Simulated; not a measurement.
# CsTl2H3: from a guess to a relaxed structure, part 2 of 3

Where does this trial cell of CsTl2H3 go when cell and atoms are let free?

DFT PBE, scalar-relativistic, plane waves, PAW. Earlier steps stand in the parts before.

## (3) Relaxation on the finer mesh

Input file input.yaml:

```yaml
crystal:
  lattice:
    - [6.27324179, 0.0, 0.0]
    - [-3.13662089, 5.43278675, 0.0]
    - [0.0, 0.0, 3.80043923]
  atoms:
    - { symbol: Cs, position: [0.0, 0.0, 0.0] }
    - { symbol: Tl, position: [0.33333333, 0.66666667, 0.0] }
    - { symbol: Tl, position: [0.66666667, 0.33333333, 0.0] }
    - { symbol: H, position: [0.5, 0.0, 0.5] }
    - { symbol: H, position: [0.5, 0.5, 0.5] }
    - { symbol: H, position: [0.0, 0.5, 0.5] }
basis:
  ecutwfc: 420
kpoints:
  mp_grid: { grid: [9, 9, 10] }
hamiltonian:
  xc: pbe
scf:
  occupations: { method: gaussian, width: 0.1 }
output:
  forces: true
  stress: true
  eigenvalues: true
  write_density: true
  write_potential: true
  elf: true
  volumetric_format: npy
relax:
  adjacent_minimum: "off"
  f_tol: 0.01
  max_steps: 80
  cell: { stress_tol: 0.05 }
```

Run with:

```sh
> dft run input.yaml --threads 1 --pin off --max-ram 2048MiB --backend cpu --events-out ev --progress --plain --runs-dir out
```

Log:

```text
Warning: RAYON_NUM_THREADS=1 ignored (pool sized by the plan → 1); use --threads N
Engine: dft, aarch64-unknown-linux-gnu
Pseudopotentials: kind: paw
Pseudopotential: Cs, paw, valence charge 9, recommended cutoff 420 eV (normal), Cs.paw
Pseudopotential: Tl, paw, valence charge 13, recommended cutoff 420 eV (normal), Tl.paw
Pseudopotential: H, paw, valence charge 1, recommended cutoff 420 eV (normal), H.paw
Functional definition: PBE
  parameter kappa = 0.804
  parameter beta = 0.06672455060314922
  exchange = pbe_x(kappa = kappa, mu = beta*pi^2/3)
  correlation = pbe_c(beta = beta)
Crystal: 6 atoms, lattice volume = 129.523 Å³
Basis set: ecut = 420 eV, 2581 PW (Γ), exchange–correlation on 90×90×54 points (8 copies of the dense FFT grid, shifted against one another)
Bands: 25, of which v1, the nominal top of the filled ones, is band 19 counted from 1 (18 counted from 0)
Symmetry: 24 space group operations
Space group: P6/mmm (ITA 191), of the structure as read, at distance tolerance 5.1e-5 Å
k-points: 72 of 810
Non-local potential: Cs, projectors of the file, l = 0: 3, l = 1: 2, l = 2: 2, l = 3: 2
Non-local potential: Tl, projectors of the file, l = 0: 2, l = 1: 2, l = 2: 2, l = 3: 1
Non-local potential: H, projectors of the file, l = 0: 2, l = 1: 1
PAW form: soft (Blöchl's): semilocal exchange-correlation on the pseudo side does not see the compensation charge
PAW one-centre angular grid: Cs, 194 points (default); XC on 64 Gauss nodes
PAW one-centre angular grid: Tl, 590 points (default); XC on 64 Gauss nodes
PAW one-centre angular grid: H, 110 points (default); XC on 64 Gauss nodes
Initial density: superposition of atomic densities (neutral atoms: chi_scale 0, normalization atom), corrected by the library's trained network
Initial wavefunctions: pseudopotential atomic-orbital guess
Functional: x = pbe(κ = 0.804, μ = 0.2195149727645171), c = pbe(β = 0.06672455060314922)
SCF iter   1: F=—  HF=-28604.654208 eV  |F-HF|=—  |Δ(HF+E_count)|=         —  Δρ=1.84e-3  dr2=6.40e-3  ethr=1.77e-3  ⟨swp⟩=7.7  Hψ=8812  notcnv=0
preconditioner: auto → Kerker (q_TF=auto, 2.224 Å⁻¹)  [metal: Δε(μ)=0.006 eV  Ē_g=11.678 eV  σ=0.100 eV  W_gap=0.04  n_scr=26 (ndim 8)  ℏωp=19.6 eV  f_vac=0.000  D(μ)=1.50/eV (n_scr^D=6)]
SCF iter   2: F=—  HF=-28604.652308 eV  |F-HF|=—  |Δ(HF+E_count)|=   1.90e-3  Δρ=9.78e-4  dr2=1.95e-3  ethr=1.68e-5  ⟨swp⟩=2.5  Hψ=3631  notcnv=0
SCF iter   3: F=—  HF=-28604.652465 eV  |F-HF|=—  |Δ(HF+E_count)|=   1.57e-4  Δρ=3.38e-4  dr2=2.79e-4  ethr=5.13e-6  ⟨swp⟩=2.8  Hψ=3096  notcnv=0
SCF iter   4: F=—  HF=-28604.652538 eV  |F-HF|=—  |Δ(HF+E_count)|=   7.30e-5  Δρ=1.03e-4  dr2=1.99e-5  ethr=7.35e-7  ⟨swp⟩=2.0  Hψ=2709  notcnv=0
SCF iter   5: F=—  HF=-28604.652572 eV  |F-HF|=—  |Δ(HF+E_count)|=   3.36e-5  Δρ=3.29e-5  dr2=3.34e-6  ethr=5.23e-8  ⟨swp⟩=2.0  Hψ=2335  notcnv=0
SCF iter   6: F=—  HF=-28604.652573 eV  |F-HF|=—  |Δ(HF+E_count)|=   1.30e-6  Δρ=1.46e-5  dr2=7.50e-7  ethr=8.79e-9  ⟨swp⟩=2.1  Hψ=3028  notcnv=0
SCF iter   7: F=—  HF=-28604.652573 eV  |F-HF|=—  |Δ(HF+E_count)|=   6.19e-8  Δρ=5.09e-6  dr2=1.71e-7  ethr=1.97e-9  ⟨swp⟩=2.0  Hψ=2110  notcnv=0
SCF iter   8: F=-28604.652573 eV  HF=-28604.652573 eV  |F-HF|=8.19e-9  |Δ(HF+E_count)|=   5.99e-8  Δρ=1.84e-6  dr2=1.72e-8  ethr=2.63e-10  ⟨swp⟩=11.3  Hψ=11735  notcnv=0
SCF 1 converged in 8 iterations: F = -28604.652573 eV  dr2 = 1.72e-8
relax step   1: F+E_penalty+E_count = -28604.65257273 eV  Δ(F+E_penalty+E_count) = +0.000e0 eV  max|allowed force component| = 4.472e-17 eV/Å  Δτ_max = 0.0000 Å  P = +1.238 GPa  Ω = 129.523 Å³  (8 SCF iters, dr2 threshold 1.00e-7 eV, accepted)
Crystal: 6 atoms, lattice volume = 135.469 Å³
Basis set: ecut = 420 eV, 2665 PW (Γ), exchange–correlation on 90×90×54 points (8 copies of the dense FFT grid, shifted against one another)
Initial density: handed on by an earlier stage of this run
Initial wavefunctions: those handed on with the density
iter 1 solved again at ethr=1.01e-5 eV; its pass at ethr=3.10e-3 eV (dr2=3.85e-3 eV) is discarded
SCF iter   1: F=—  HF=-28604.740494 eV  |F-HF|=—  |Δ(HF+E_count)|=         —  Δρ=1.36e-3  dr2=4.08e-3  ethr=1.01e-5  ⟨swp⟩=2.0  Hψ=11788  notcnv=0
preconditioner: auto → Kerker (q_TF=auto, 2.207 Å⁻¹)  [metal: Δε(μ)=0.038 eV  Ē_g=11.595 eV  σ=0.100 eV  W_gap=0.21  n_scr=26 (ndim 8)  ℏωp=19.1 eV  f_vac=0.000  D(μ)=1.09/eV (n_scr^D=6)]
SCF iter   2: F=—  HF=-28604.739550 eV  |F-HF|=—  |Δ(HF+E_count)|=   9.44e-4  Δρ=7.53e-4  dr2=1.38e-3  ethr=1.01e-5  ⟨swp⟩=2.1  Hψ=3106  notcnv=0
SCF iter   3: F=—  HF=-28604.739227 eV  |F-HF|=—  |Δ(HF+E_count)|=   3.23e-4  Δρ=2.29e-4  dr2=1.44e-4  ethr=3.62e-6  ⟨swp⟩=2.9  Hψ=3216  notcnv=0
SCF iter   4: F=—  HF=-28604.739240 eV  |F-HF|=—  |Δ(HF+E_count)|=   1.23e-5  Δρ=5.98e-5  dr2=7.85e-6  ethr=3.78e-7  ⟨swp⟩=2.5  Hψ=2964  notcnv=0
SCF iter   5: F=—  HF=-28604.739245 eV  |F-HF|=—  |Δ(HF+E_count)|=   5.26e-6  Δρ=1.66e-5  dr2=6.21e-7  ethr=2.07e-8  ⟨swp⟩=2.0  Hψ=2470  notcnv=0
SCF iter   6: F=-28604.739245 eV  HF=-28604.739245 eV  |F-HF|=1.76e-8  |Δ(HF+E_count)|=   4.49e-7  Δρ=4.43e-6  dr2=4.05e-8  ethr=1.58e-9  ⟨swp⟩=9.8  Hψ=13494  notcnv=0
SCF 2 converged in 6 iterations: F = -28604.739245 eV  dr2 = 4.05e-8
relax step   2: F+E_penalty+E_count = -28604.73924546 eV  Δ(F+E_penalty+E_count) = -8.667e-2 eV  max|allowed force component| = 1.311e-17 eV/Å  Δτ_max = 0.0000 Å  P = +0.449 GPa  Ω = 135.469 Å³  energy of the carried Pulay correction = -2.138e-3 eV  (6 SCF iters, dr2 threshold 6.00e-7 eV, accepted)
Crystal: 6 atoms, lattice volume = 138.848 Å³
Basis set: ecut = 420 eV, 2713 PW (Γ), exchange–correlation on 90×90×54 points (8 copies of the dense FFT grid, shifted against one another)
iter 1 solved again at ethr=3.29e-6 eV; its pass at ethr=3.10e-3 eV (dr2=1.25e-3 eV) is discarded
SCF iter   1: F=—  HF=-28604.752530 eV  |F-HF|=—  |Δ(HF+E_count)|=         —  Δρ=7.53e-4  dr2=1.29e-3  ethr=3.29e-6  ⟨swp⟩=2.0  Hψ=11619  notcnv=0
preconditioner: auto → Kerker (q_TF=auto, 2.198 Å⁻¹)  [metal: Δε(μ)=0.033 eV  Ē_g=11.530 eV  σ=0.100 eV  W_gap=0.18  n_scr=32 (ndim 8)  ℏωp=18.9 eV  f_vac=0.000  D(μ)=0.91/eV (n_scr^D=0)]
SCF iter   2: F=—  HF=-28604.752227 eV  |F-HF|=—  |Δ(HF+E_count)|=   3.02e-4  Δρ=4.09e-4  dr2=4.36e-4  ethr=3.29e-6  ⟨swp⟩=2.1  Hψ=3093  notcnv=0
SCF iter   3: F=—  HF=-28604.752117 eV  |F-HF|=—  |Δ(HF+E_count)|=   1.10e-4  Δρ=1.20e-4  dr2=4.47e-5  ethr=1.15e-6  ⟨swp⟩=3.0  Hψ=3219  notcnv=0
SCF iter   4: F=—  HF=-28604.752113 eV  |F-HF|=—  |Δ(HF+E_count)|=   4.25e-6  Δρ=3.28e-5  dr2=2.61e-6  ethr=1.18e-7  ⟨swp⟩=2.2  Hψ=2817  notcnv=0
SCF iter   5: F=-28604.752115 eV  HF=-28604.752115 eV  |F-HF|=3.21e-9  |Δ(HF+E_count)|=   1.43e-6  Δρ=8.98e-6  dr2=2.40e-7  ethr=1.58e-9  ⟨swp⟩=10.8  Hψ=13942  notcnv=0
SCF 3 converged in 5 iterations: F = -28604.752115 eV  dr2 = 2.40e-7
relax step   3: F+E_penalty+E_count = -28604.75211468 eV  Δ(F+E_penalty+E_count) = -1.287e-2 eV  max|allowed force component| = 4.279e-17 eV/Å  Δτ_max = 0.0000 Å  P = +0.127 GPa  Ω = 138.848 Å³  energy of the carried Pulay correction = -3.307e-3 eV  (5 SCF iters, dr2 threshold 6.00e-7 eV, accepted)
Crystal: 6 atoms, lattice volume = 139.767 Å³
Basis set: ecut = 420 eV, 2749 PW (Γ), exchange–correlation on 90×90×54 points (8 copies of the dense FFT grid, shifted against one another)
iter 1 solved again at ethr=2.11e-7 eV; its pass at ethr=3.10e-3 eV (dr2=8.03e-5 eV) is discarded
SCF iter   1: F=—  HF=-28604.752331 eV  |F-HF|=—  |Δ(HF+E_count)|=         —  Δρ=1.81e-4  dr2=6.57e-5  ethr=2.11e-7  ⟨swp⟩=3.5  Hψ=10955  notcnv=0
preconditioner: auto → Kerker (q_TF=auto, 2.196 Å⁻¹)  [metal: Δε(μ)=0.046 eV  Ē_g=11.505 eV  σ=0.100 eV  W_gap=0.25  n_scr=32 (ndim 8)  ℏωp=18.8 eV  f_vac=0.000  D(μ)=0.89/eV (n_scr^D=0)]
SCF iter   2: F=—  HF=-28604.752327 eV  |F-HF|=—  |Δ(HF+E_count)|=   4.67e-6  Δρ=8.66e-5  dr2=1.77e-5  ethr=1.73e-7  ⟨swp⟩=2.8  Hψ=3125  notcnv=0
SCF iter   3: F=—  HF=-28604.752324 eV  |F-HF|=—  |Δ(HF+E_count)|=   2.57e-6  Δρ=2.65e-5  dr2=2.26e-6  ethr=4.67e-8  ⟨swp⟩=2.4  Hψ=3041  notcnv=0
SCF iter   4: F=—  HF=-28604.752324 eV  |F-HF|=—  |Δ(HF+E_count)|=   1.11e-9  Δρ=7.29e-6  dr2=2.90e-7  ethr=5.96e-9  ⟨swp⟩=2.1  Hψ=2302  notcnv=0
SCF iter   5: F=-28604.752324 eV  HF=-28604.752324 eV  |F-HF|=1.78e-8  |Δ(HF+E_count)|=   3.78e-8  Δρ=2.87e-6  dr2=3.41e-8  ethr=3.43e-10  ⟨swp⟩=8.4  Hψ=11045  notcnv=0
SCF 4 converged in 5 iterations: F = -28604.752324 eV  dr2 = 3.41e-8
relax step   4: F+E_penalty+E_count = -28604.75232403 eV  Δ(F+E_penalty+E_count) = -2.094e-4 eV  max|allowed force component| = 3.508e-17 eV/Å  Δτ_max = 0.0000 Å  P = +0.012 GPa  Ω = 139.767 Å³  energy of the carried Pulay correction = -3.631e-3 eV  (5 SCF iters, dr2 threshold 1.30e-7 eV, accepted)
Basis set: ecut = 420 eV, 2749 PW (Γ), exchange–correlation on 90×90×50 points (8 copies of the dense FFT grid, shifted against one another)
Initial wavefunctions: pseudopotential atomic-orbital guess (no wavefunctions were taken with the density)
iter 1 solved again at ethr=8.28e-7 eV; its pass at ethr=3.10e-3 eV (dr2=3.15e-4 eV) is discarded
SCF iter   1: F=—  HF=-28604.756002 eV  |F-HF|=—  |Δ(HF+E_count)|=         —  Δρ=2.43e-4  dr2=8.13e-6  ethr=8.28e-7  ⟨swp⟩=3.1  Hψ=13434  notcnv=0
preconditioner: auto → Kerker (q_TF=auto, 2.196 Å⁻¹)  [metal: Δε(μ)=0.045 eV  Ē_g=11.499 eV  σ=0.100 eV  W_gap=0.24  n_scr=32 (ndim 8)  ℏωp=18.8 eV  f_vac=0.000  D(μ)=0.89/eV (n_scr^D=0)]
SCF iter   2: F=—  HF=-28604.756677 eV  |F-HF|=—  |Δ(HF+E_count)|=   6.75e-4  Δρ=1.25e-4  dr2=1.81e-6  ethr=2.14e-8  ⟨swp⟩=2.1  Hψ=2872  notcnv=0
SCF iter   3: F=—  HF=-28604.756904 eV  |F-HF|=—  |Δ(HF+E_count)|=   2.27e-4  Δρ=1.16e-5  dr2=4.16e-8  ethr=4.76e-9  ⟨swp⟩=2.8  Hψ=3102  notcnv=0
SCF iter   4: F=—  HF=-28604.756905 eV  |F-HF|=—  |Δ(HF+E_count)|=   1.12e-6  Δρ=1.06e-6  dr2=5.45e-9  ethr=1.10e-10  ⟨swp⟩=3.0  Hψ=3138  notcnv=0
SCF iter   5: F=—  HF=-28604.756905 eV  |F-HF|=—  |Δ(HF+E_count)|=   6.65e-9  Δρ=3.97e-7  dr2=1.26e-9  ethr=1.43e-11  ⟨swp⟩=2.0  Hψ=2184  notcnv=0
SCF iter   6: F=-28604.756905 eV  HF=-28604.756905 eV  |F-HF|=2.55e-11  |Δ(HF+E_count)|=  1.86e-10  Δρ=1.30e-7  dr2=4.93e-11  ethr=1.00e-12  ⟨swp⟩=4.7  Hψ=9045  notcnv=0
SCF 5 converged in 6 iterations: F = -28604.756905 eV  dr2 = 4.93e-11
relax step   5: F+E_penalty+E_count = -28604.75690514 eV  Δ(F+E_penalty+E_count) = -4.581e-3 eV  max|allowed force component| = 4.510e-17 eV/Å  Δτ_max = 0.0000 Å  P = +0.024 GPa  Ω = 139.767 Å³  stress off target by 3.12e-2 GPa  SCF on the basis re-selected at this cell (its energy is not comparable with the rows above)  (6 SCF iters)
basis re-selected at this cell: Δ(F+E_penalty+E_count) = -4.581e-3 eV, ΔP = +0.012 GPa vs the last step (what re-selecting the basis moved, of the pressure what is left beyond the Pulay correction that the steps carried, after the strain that the cell walked since its last selection, with what the two solves' SCF thresholds leave and, on support functions, any second-order correction that the steps lacked; it is no measure of the basis error at this ecutwfc). The dense FFT grid was sized anew with the basis: this SCF ran on 45×45×25 points, the steps before it on 45×45×27, so part of this shift can come from that change (see relax.cell in the input reference). This SCF's stress stands 3.12e-2 GPa from its target on what of the cell is left free (relax.cell.stress_tol is 5.00e-2 GPa) and its largest allowed force component is 4.51e-17 eV/Å (relax.f_tol is 1.00e-2 eV/Å): within both
SCF converged after 6 iterations
Free energy (F): -28604.756905 eV
Harris-Foulkes:  -28604.756905 eV  (|F-HF|=2.55e-11)
Internal energy: -28604.752475 eV  (E = F + TS)
E sigma→0 (E₀):  -28604.754690 eV
Entropy (-TS):   -0.004430 eV (-0.738 meV/atom)
Fermi energy:    6.670570 eV
--- Per-component energies (eV) ---
  E_band       = -132.056454
  E_kinetic    = 843.571859
  E_local      = -2565.237206  (includes V_loc(G=0)·N_el)
  E_nonlocal   = 668.639237
  E_hartree    = 963.821943
  E_xc         = -661.901113
  E_vxc        = -443.993433  (∫ρ·V_xc dr)
  E_paw        = -25393.027027  (= ΣΔE_a)
  E_vpaw       = -562.677794  (= ΣTr[D̂ρ^β])
  E_aug_tail   = -0.002933  (compensation charges beyond the density's cutoff)
  E_ewald      = -2460.617235
  E_smearing   = -0.004430  (= −TS)
  E_closure    = 0.000000  (closes the sum)
  Σ components = -28604.756905   (vs F -28604.756905, Δ=0.00e0)
--- Forces (eV/Å), atoms counted from 1 ---
  atom   1  Cs     0.00000000     0.00000000     0.00000000
  atom   2  Tl     0.00000000    -0.00000000    -0.00000000
  atom   3  Tl    -0.00000000     0.00000000     0.00000000
  atom   4  H      0.00000000     0.00000000     0.00000000
  atom   5  H     -0.00000000     0.00000000     0.00000000
  atom   6  H      0.00000000     0.00000000     0.00000000
  max |Σ_I F_I| component: 6.94e-18 eV/Å
--- Stress (GPa, compression-positive) ---
        0.031189      -0.000000      -0.000000
       -0.000000       0.031189       0.000000
       -0.000000       0.000000       0.010922
  P = ⅓ Tr σ = 0.0244 GPa (0.244 kbar)
--- Band table (eV; the first three rows and the last of 72) ---
  k-point 0: bands = ["-17.2732", "-5.1055", "-5.0897", "-5.0897", "-5.0728", "-5.0728", "-5.0216", "-4.8817", "-4.8817", "-4.8325", "-4.8325", "-3.9796", "-3.9796", "-3.2297", "-1.8383", "0.9012", "2.8087", "2.8087", "7.2173", "8.2452", "8.2452", "8.7189", "9.8089", "9.8089", "11.0385"]
  k-point 1: bands = ["-17.2536", "-5.0855", "-5.0855", "-5.0805", "-5.0708", "-5.0708", "-4.9935", "-4.8983", "-4.8983", "-4.8429", "-4.8429", "-3.9587", "-3.9587", "-3.4317", "-1.7204", "0.9936", "2.9289", "2.9289", "6.8533", "8.2908", "8.2908", "8.7603", "9.6152", "9.6152", "10.9904"]
  k-point 2: bands = ["-17.2014", "-5.0749", "-5.0749", "-5.0656", "-5.0656", "-5.0165", "-4.9411", "-4.9411", "-4.9199", "-4.8699", "-4.8699", "-3.9121", "-3.9027", "-3.9027", "-1.3741", "1.2669", "3.2787", "3.2787", "5.5936", "8.3663", "8.3663", "9.0070", "9.0070", "9.7810", "10.5049"]
  k-point 71: bands = ["-17.0582", "-5.1381", "-5.1034", "-5.0351", "-5.0351", "-5.0008", "-5.0008", "-4.9289", "-4.9193", "-4.8811", "-4.8125", "-4.8125", "-3.8252", "-3.8252", "1.3952", "1.3952", "2.8475", "2.8475", "4.8865", "6.2358", "8.7801", "8.7801", "8.8581", "8.8581", "10.1671"]
--- Relaxed structure (4 steps of the walk, 4 accepted, 1 SCFs on fresh bases) ---
  F+E_penalty+E_count = -28604.75690514 eV   max|allowed force component| = 4.510e-17 eV/Å   (the final SCF, on the basis selected at the relaxed cell)
  cell:  # Å, volume = 139.7673 Å³
    - [6.619250889706824, -3.0459740174627907e-9, 2.387901196211885e-34]
    - [-3.309625442215521, 5.732439426031844, -5.046228978330049e-35]
    - [1.928842894345808e-34, 4.822107235864519e-35, 3.6834708538045233]
  atoms:
    - { symbol: Cs, position: [-8.768389623658737e-35, -2.6341415782289984e-35, 3.5164526664501257e-35] }
    - { symbol: Tl, position: [0.33333333333333337, 0.6666666666666666, 1.7815410467602444e-34] }
    - { symbol: Tl, position: [0.6666666666666666, 0.33333333333333326, -1.2590495184317205e-34] }
    - { symbol: H, position: [0.49999999999999994, -4.2059818583722794e-36, 0.5] }
    - { symbol: H, position: [0.49999999999999994, 0.49999999999999994, 0.5] }
    - { symbol: H, position: [-1.6672939449518934e-35, 0.49999999999999994, 0.5] }
```

Run time: 2.7 min. Hardware: 1 thread of Arm Neoverse N1, shared host; peak memory 0.51 GiB.

Relaxation path:

```
step  E - E(step 1) (eV/cell)  largest force component (eV/Å)  pressure (GPa)  volume (Å³)
   1                   0.0000                          0.0000            1.24       129.52
   2                  -0.0867                          0.0000            0.45       135.47
   3                  -0.0995                          0.0000            0.13       138.85
   4                  -0.0998                          0.0000            0.01       139.77
   5                  -0.1043                          0.0000            0.02       139.77
```

Step 1 is the start. Step 5 repeats the geometry before it on a plane-wave basis chosen anew for that cell, so its energy need not be comparable with the rows above.

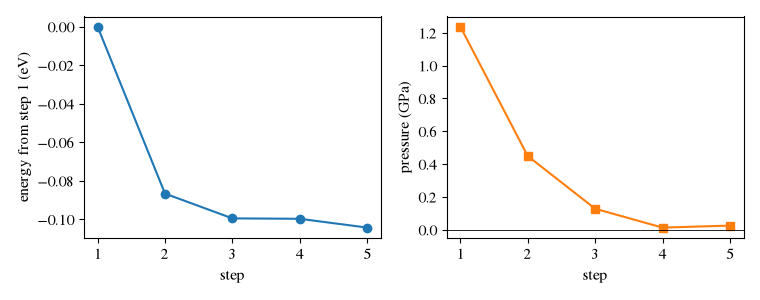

Energy and pressure along the relaxation.

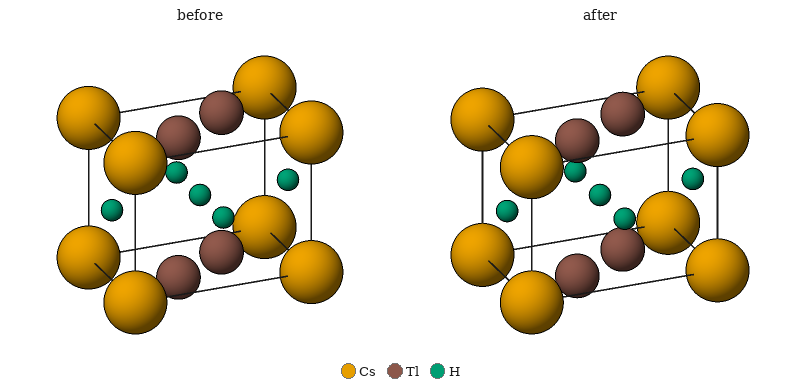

The structure before (left) and after (right) the relaxation, drawn at the same scale.

|  | before | after | change |
| --- | --- | --- | --- |
| a (Å) | 6.273 | 6.619 | +5.5 % |
| b (Å) | 6.273 | 6.619 | +5.5 % |
| c (Å) | 3.800 | 3.683 | -3.1 % |
| volume (Å³/atom) | 21.59 | 23.29 | +7.9 % |
| shortest distance (Å) | 2.625 | 2.654 | +1.1 % |
| space group (0.01 Å) | P6/mmm | P6/mmm | same |

Forces and stress were held to the start's 24 operations: a distortion of lower symmetry was not tested.

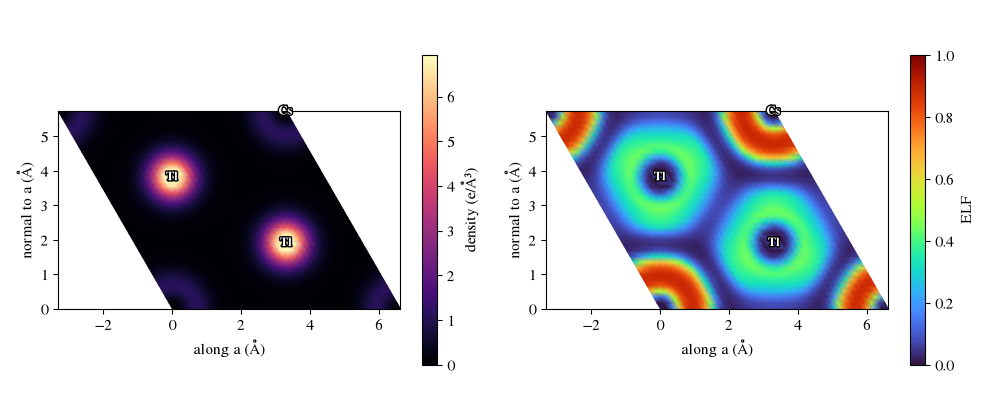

Density (left) and ELF (right) in a lattice plane of the grid's cell (edges 6.62 and 6.62 Å, at 0.000 of the third edge), which holds Cs and Tl. Only atoms in the plane are labelled; the density scale stops at 6.92 e/Å³. Both are smooth fields of the valence electrons: close to the nuclei they are not physical.

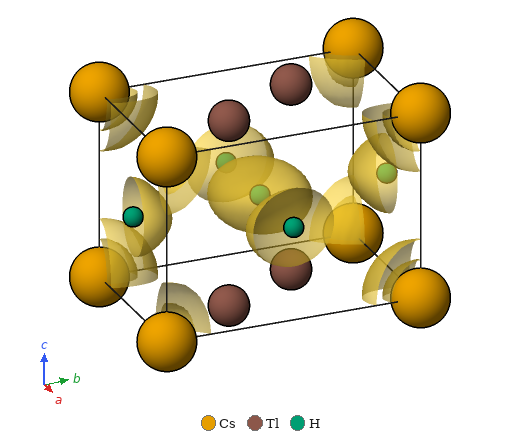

Surface of ELF = 0.85, drawn in one cell.

Maxima of ELF outside the ion cores: 1.00 at H.

## (4) Relaxation repeated from the relaxed cell

Input file input.yaml:

```yaml
crystal:
  lattice:
    - [6.6192508897, -3.0e-09, 0.0]
    - [-3.3096254422, 5.732439426, 0.0]
    - [0.0, 0.0, 3.6834708538]
  atoms:
    - { symbol: Cs, position: [0.0, 0.0, 0.0] }
    - { symbol: Tl, position: [0.3333333333, 0.6666666667, 0.0] }
    - { symbol: Tl, position: [0.6666666667, 0.3333333333, 0.0] }
    - { symbol: H, position: [0.5, 0.0, 0.5] }
    - { symbol: H, position: [0.5, 0.5, 0.5] }
    - { symbol: H, position: [0.0, 0.5, 0.5] }
basis:
  ecutwfc: 420
kpoints:
  mp_grid: { grid: [9, 9, 10] }
hamiltonian:
  xc: pbe
scf:
  occupations: { method: gaussian, width: 0.1 }
output:
  forces: true
  stress: true
  eigenvalues: true
relax:
  adjacent_minimum: "off"
  f_tol: 0.01
  max_steps: 80
  cell: { stress_tol: 0.05 }
```

Run with:

```sh
> dft run input.yaml --threads 1 --pin off --max-ram 2048MiB --backend cpu --events-out ev --progress --plain --runs-dir out
```

Log, shortened:

```text
Warning: RAYON_NUM_THREADS=1 ignored (pool sized by the plan → 1); use --threads N
[...]
[... 5 set-up lines as earlier in the session ...]
[...]
Crystal: 6 atoms, lattice volume = 139.767 Å³
[...]
    - [6.619250889698298, -3.0299782170603116e-9, 0.0]
    - [-3.3096254422251112, 5.732439426016463, 0.0]
    - [0.0, 0.0, 3.6834708538]
  atoms:
    - { symbol: Cs, position: [0.0, 0.0, 0.0] }
    - { symbol: Tl, position: [0.33333333333333326, 0.6666666666666667, 0.0] }
    - { symbol: Tl, position: [0.6666666666666667, 0.3333333333333333, 0.0] }
    - { symbol: H, position: [0.5, -5.169878828456423e-26, 0.4999999999999999] }
    - { symbol: H, position: [0.5, 0.5, 0.4999999999999999] }
    - { symbol: H, position: [-5.551115123125783e-17, 0.5, 0.4999999999999999] }
```

Run time: 64 s. Hardware: 1 thread of Arm Neoverse N1, shared host; peak memory 0.51 GiB.

Step by step:

| step | E - E(step 1) (eV/cell) | largest force component (eV/Å) | pressure (GPa) | volume (Å³) |
| --- | --- | --- | --- | --- |
| 1 | 0.0000 | 0.0000 | 0.02 | 139.77 |
| 2 | 0.0000 | 0.0000 | 0.02 | 139.77 |

Step 1 is the start. Step 2 repeats the geometry before it on a plane-wave basis chosen anew for that cell, so its energy need not be comparable with the rows above.

|  | before | after | change |
| --- | --- | --- | --- |
| a (Å) | 6.619 | 6.619 | 0.0 % |
| b (Å) | 6.619 | 6.619 | 0.0 % |
| c (Å) | 3.683 | 3.683 | 0.0 % |
| volume (Å³/atom) | 23.29 | 23.29 | 0.0 % |
| shortest distance (Å) | 2.654 | 2.654 | 0.0 % |
| space group (0.01 Å) | P6/mmm | P6/mmm | same |

The run keeps the 24 symmetry operations of the start, so it could not have lowered the symmetry.

(Part 2 of 3 ends here.)
